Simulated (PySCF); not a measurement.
# C4H9Ga: core binding energies at several levels of theory, part 3 of 3

PySCF 2.14.0. Atoms count from 0. Earlier steps stand in the parts before.

**10. Core-electron binding energies: SCAN, non-relativistic**

The job: settings as JSON, then the geometry in Å.

```
{"job": {"kind": "xps", "x2c": false}, "charge": 0, "multiplicity": 1}
C     -2.410616     0.252520     0.502100
C     -1.604512    -0.866360    -0.067883
C     -0.277837    -0.880239    -0.300318
Ga     0.999853     0.556919     0.048602
C      2.898500     0.285646    -0.400797
H     -3.198344     0.562625    -0.205386
H     -1.795672     1.130165     0.744900
H     -2.932709    -0.072534     1.417937
H     -2.190675    -1.765088    -0.316797
H      0.118974    -1.811007    -0.728773
H      0.537739     1.914217     0.707524
H      3.395719     1.231006    -0.665014
H      3.426415    -0.124157     0.477534
H      3.029520    -0.430591    -1.226049
```

Level: delta-SCF UKS SCAN, pcX-2 on the ionised atom, pcseg-1 elsewhere, non-relativistic.

The log of the run:

```text
ground state, core basis on atom 0 (C), 159 functions
  cycle   1  E = -2082.16321574  |g| = 6.24e-01
  cycle   2  E = -2082.06185825  |g| = 8.32e-01
  cycle   3  E = -2082.26772007  |g| = 6.41e-02
  cycle   4  E = -2082.26895640  |g| = 3.51e-02
  cycle   5  E = -2082.26929471  |g| = 1.06e-02
  cycle   6  E = -2082.26932410  |g| = 5.03e-03
  cycle   7  E = -2082.26933148  |g| = 1.98e-03
  cycle   8  E = -2082.26932966  |g| = 4.92e-04
  E(ground) = -2082.53379469 Eh
hole in C 1s of atom 0
  cycle   1  E = -2071.03123505  |g| = 1.50e+00
  cycle   2  E = -2070.14017689  |g| = 1.91e+00
  cycle   3  E = -2071.46485129  |g| = 4.79e-01
  cycle   4  E = -2071.47866626  |g| = 4.43e-01
  cycle   5  E = -2071.59074934  |g| = 6.62e-02
  cycle   6  E = -2071.59226242  |g| = 3.06e-02
  cycle   7  E = -2071.59276573  |g| = 8.78e-03
  cycle   8  E = -2071.59281163  |g| = 3.22e-03
  cycle   9  E = -2071.59282019  |g| = 1.66e-03
  cycle  10  E = -2071.59282545  |g| = 1.06e-03
  cycle  11  E = -2071.59282871  |g| = 7.78e-04
  cycle  12  E = -2071.59283146  |g| = 6.49e-04
  cycle  13  E = -2071.59283494  |g| = 5.01e-04
  cycle  14  E = -2071.59284088  |g| = 2.35e-04
  E(ion) = -2071.85638209 Eh   <S^2> = 0.7701   hole on atom = 1.000   binding energy = 290.547 eV
ground state, core basis on atom 1 (C), 159 functions
  cycle   1  E = -2082.27100777  |g| = 4.27e-02
  cycle   2  E = -2082.27081173  |g| = 3.52e-02
  cycle   3  E = -2082.27095678  |g| = 2.50e-02
  cycle   4  E = -2082.27111106  |g| = 8.70e-03
  cycle   5  E = -2082.27112936  |g| = 3.57e-04
  E(ground) = -2082.53591334 Eh
hole in C 1s of atom 1
  cycle   1  E = -2071.01399723  |g| = 1.51e+00
  cycle   2  E = -2068.91782399  |g| = 2.23e+00
  cycle   3  E = -2071.29164210  |g| = 6.94e-01
  cycle   4  E = -2071.51684102  |g| = 4.10e-01
  cycle   5  E = -2071.57861562  |g| = 2.16e-01
  cycle   6  E = -2071.60132219  |g| = 5.01e-02
  cycle   7  E = -2071.60274643  |g| = 1.59e-02
  cycle   8  E = -2071.60294769  |g| = 6.78e-03
  cycle   9  E = -2071.60301656  |g| = 3.89e-03
  cycle  10  E = -2071.60305968  |g| = 2.64e-03
  cycle  11  E = -2071.60309231  |g| = 1.99e-03
  cycle  12  E = -2071.60310519  |g| = 1.29e-03
  cycle  13  E = -2071.60310933  |g| = 4.71e-04
  E(ion) = -2071.86696423 Eh   <S^2> = 0.8289   hole on atom = 1.000   binding energy = 290.317 eV
ground state, core basis on atom 2 (C), 159 functions
  cycle   1  E = -2082.27171148  |g| = 4.54e-02
  cycle   2  E = -2082.27108055  |g| = 5.50e-02
  cycle   3  E = -2082.27171203  |g| = 2.51e-02
  cycle   4  E = -2082.27188916  |g| = 4.79e-03
  cycle   5  E = -2082.27189218  |g| = 5.22e-04
  cycle   6  E = -2082.27189070  |g| = 1.76e-04
  E(ground) = -2082.53618210 Eh
hole in C 1s of atom 2
  cycle   1  E = -2071.04707959  |g| = 1.51e+00
  cycle   2  E = -2070.03881384  |g| = 1.99e+00
  cycle   3  E = -2071.54164977  |g| = 4.51e-01
  cycle   4  E = -2071.60875373  |g| = 2.52e-01
  cycle   5  E = -2071.64070891  |g| = 6.78e-02
  cycle   6  E = -2071.64308976  |g| = 1.90e-02
  cycle   7  E = -2071.64325417  |g| = 8.46e-03
  cycle   8  E = -2071.64330078  |g| = 2.71e-03
  cycle   9  E = -2071.64330942  |g| = 2.03e-03
  cycle  10  E = -2071.64331460  |g| = 9.56e-04
  cycle  11  E = -2071.64331582  |g| = 3.73e-04
  E(ion) = -2071.90723994 Eh   <S^2> = 0.7876   hole on atom = 1.000   binding energy = 289.228 eV
ground state, core basis on atom 4 (C), 159 functions
  cycle   1  E = -2082.26992914  |g| = 4.02e-02
  cycle   2  E = -2082.26975020  |g| = 3.05e-02
  cycle   3  E = -2082.26980057  |g| = 2.69e-02
  cycle   4  E = -2082.26999827  |g| = 6.09e-03
  cycle   5  E = -2082.27000985  |g| = 5.85e-04
  cycle   6  E = -2082.27000814  |g| = 1.32e-04
  E(ground) = -2082.53447557 Eh
hole in C 1s of atom 4
  cycle   1  E = -2071.05412695  |g| = 1.50e+00
  cycle   2  E = -2070.44145407  |g| = 1.76e+00
  cycle   3  E = -2071.57549528  |g| = 3.38e-01
  cycle   4  E = -2071.59213546  |g| = 2.39e-01
  cycle   5  E = -2071.62840022  |g| = 5.67e-02
  cycle   6  E = -2071.62989150  |g| = 2.85e-02
  cycle   7  E = -2071.63029545  |g| = 9.36e-03
  cycle   8  E = -2071.63035274  |g| = 2.34e-03
  cycle   9  E = -2071.63035547  |g| = 8.20e-04
  cycle  10  E = -2071.63035696  |g| = 4.76e-04
  E(ion) = -2071.89380066 Eh   <S^2> = 0.7679   hole on atom = 1.000   binding energy = 289.548 eV
```

It took 47 s on 1 thread of Arm Neoverse N1, shared host; peak memory 0.54 GiB.

Binding energies by hole, beside the orbital energy of the ground state; the difference holds orbital relaxation and, for a density functional, its self-interaction error:

| hole | stands for | environment | ΔSCF (eV) | −ε (eV) | ⟨S²⟩ |
| --- | --- | --- | --- | --- | --- |
| C1s on C0 | C0 | allylic methyl carbon | 290.55 | 273.5 | 0.770 |
| C1s on C1 | C1 | alkene CH | 290.32 | 274.0 | 0.829 |
| C1s on C2 | C2 | alkene CH | 289.23 | 273.1 | 0.788 |
| C1s on C4 | C4 | methyl carbon bonded to Ga | 289.55 | 272.9 | 0.768 |

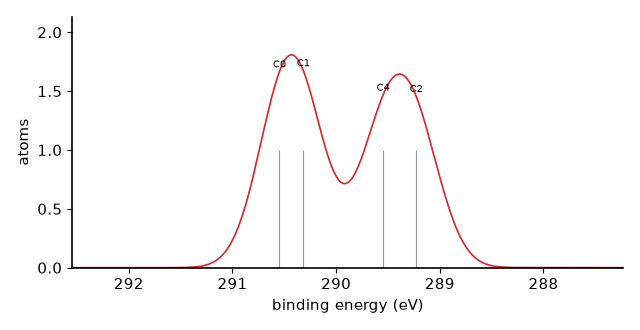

The C1s photoelectron lines, weighted by the number of atoms. Lines are broadened to a width of 0.60 eV (Gaussian).

**11. Outcome**

What follows sums up all 3 parts.

| quantity | value |
| --- | --- |
| point group | C1 |
| rotational constants (main isotopes) | 10.33, 1.55, 1.37 GHz |
| C1s binding energies, SCAN/pcX-2 | C0 290.65, C1 290.42, C4 289.66, C2 289.35 eV |
| C1s binding energies, B3LYP/pcX-2 | C0 290.75, C1 290.52, C4 289.76, C2 289.43 eV |
| C1s binding energies, PBE0/pcX-2 | C0 290.18, C1 289.99, C4 289.22, C2 288.92 eV |
| C1s binding energies, PBE/pcX-2 | C0 289.80, C1 289.63, C4 288.87, C2 288.58 eV |
| C1s binding energies, HF/pcX-2 (standing for 1 of 4 atoms) | C4 289.45 eV |
| C1s binding energies, SCAN/pcX-1 | C0 290.65, C1 290.43, C4 289.68, C2 289.37 eV |
| C1s binding energies, SCAN/def2-TZVP | C0 291.03, C1 290.83, C4 290.12, C2 289.81 eV |
| C1s binding energies, SCAN/pcX-2, non-relativistic | C0 290.55, C1 290.32, C4 289.55, C2 289.23 eV |

In words: Single values in the summary come from the first sound run of each kind (SCAN/pcX-2), which need not be the best level. The start of the PBE0/def2-SVP relaxation was shaken at random by about 0.01 Å, so part of the energy gained, and of the first lengths quoted, undoes that. Over 8 steps the energy fell by 0.217 eV; of the close pairs, C2–Ga3 changed most, 2.058 to 1.954 Å. No frequency check was run at this level, so the end point may be a saddle. At SCAN/pcX-2: The C1s levels kept as sound span 1.30 eV, from C2 (alkene CH) up to C0 (allylic methyl carbon). At PBE0/pcX-2: C0 (allylic methyl carbon) binds its C1s electron 1.26 eV more tightly than C2 (alkene CH). At PBE/pcX-2: The C1s levels kept as sound span 1.22 eV, from C2 (alkene CH) up to C0 (allylic methyl carbon). At SCAN/def2-TZVP: The C1s levels kept as sound span 1.23 eV, from C2 (alkene CH) up to C0 (allylic methyl carbon). At SCAN/pcX-2, non-relativistic: C0 (allylic methyl carbon) binds its C1s electron 1.32 eV more tightly than C2 (alkene CH).
